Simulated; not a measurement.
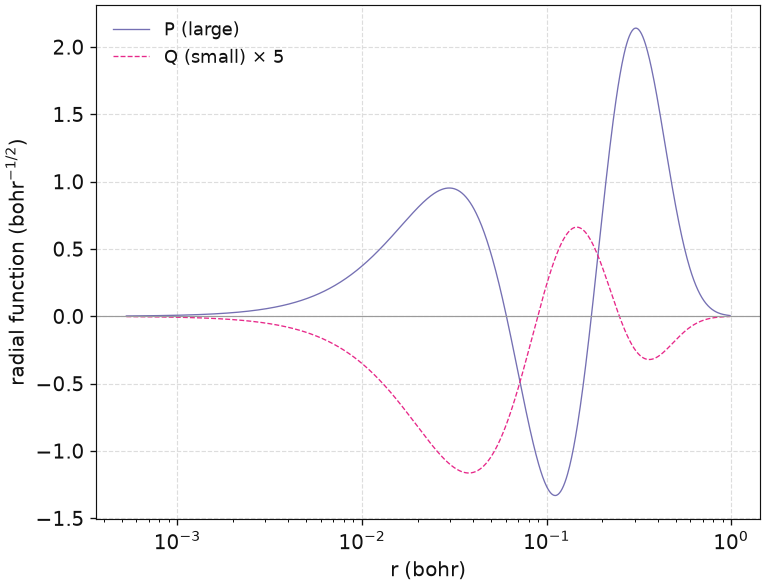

System: the Am⁵⁰⁺ ion, configuration [Kr] 4d9 (open shells shared over both j by 2j + 1). Method: Dirac Kohn-Sham, PBE, spin-unpolarised, spherical densities, finite nucleus; computed with the in-house radial solver.

```
Z 95
configuration [Kr] 4d9
relativity Dirac
functional pbe,pbe
spin unpolarised
j_filling average
nucleus finite rms 5.9048 fm
c 137.035999084
```

The plot shows the large and small radial components of one occupied spinor.

Question: Which spinor (n, l, j) is it?

Answer: It is 4p3/2. The spinor has κ = −2: the large component has l = 1 and 2 radial nodes (r = 0.0606 and 0.175 bohr), the small one has l = 2. The small component carries 0.42 % of the norm; ⟨r⟩ = 0.309 bohr and the eigenvalue is −3233 eV. The nodes of P give n − l − 1 and its extent picks the shell; Q has as many nodes as P for κ < 0 and one more for κ > 0.

Timing: the run behind this needed 0.09 s on one thread (processor not recorded).
